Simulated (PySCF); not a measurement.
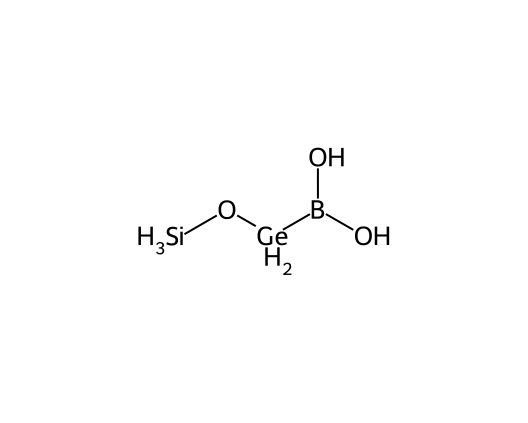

(Drawn from a calculation with PySCF.)

Skeletal drawing of a molecule.

**Transcribe the drawing into SMILES.**

O[B](O)[GeH2][O][SiH3]

**Give the formula, hydrogens included.**

BGeH7O3Si.

Timing: the PySCF run behind this (13 atoms in its input) needed 1.8 min of wall time on one thread of Arm Neoverse V1, with a peak memory of 1 GiB. The host was shared, so the time is rough.
